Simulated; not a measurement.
Rh (Fm-3m, No. 225): the input geometry of an electronic-structure calculation (not necessarily at equilibrium).

```
CELL_PARAMETERS angstrom
3.82968 0.00000 0.00000
0.00000 3.82968 0.00000
0.00000 0.00000 3.82968
ATOMIC_POSITIONS crystal
Rh 0.00000 0.00000 0.00000
Rh 0.00000 0.50000 0.50000
Rh 0.50000 0.00000 0.50000
Rh 0.50000 0.50000 0.00000
```

### What will a Z-contrast image along [211] show? Simulated incoherent Z contrast: every atom adds Z^1.7 spread by a probe of 0.68 Å full width; channelling and multiple scattering are left out.

The columns repeat on a rectangular net of 1.35 × 2.21 Å (plane group p2mm). All columns are alike (Rh). The shortest distance between visible columns is 1.35 Å in projection. Along the beam the structure repeats every 4.69 Å (by the cell; the image doesn't show it).

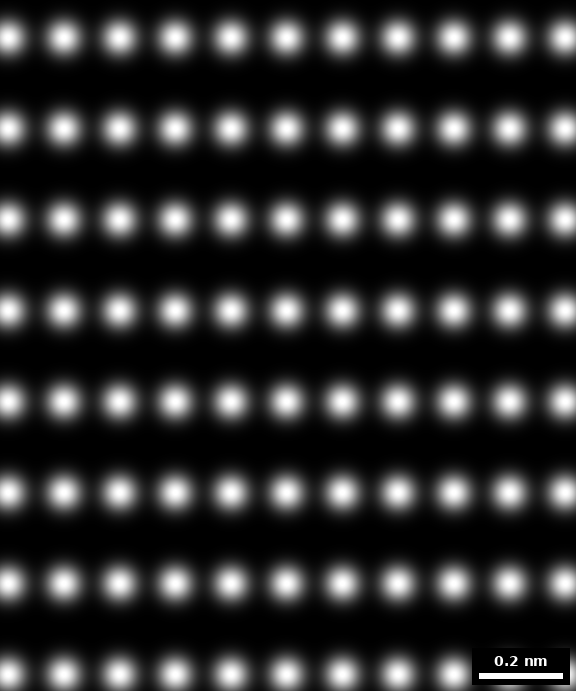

The simulated image.

Run time: a run of the PBE single point behind this took 8.8 s of wall time on 2 threads (processor not recorded). The program was a development build.
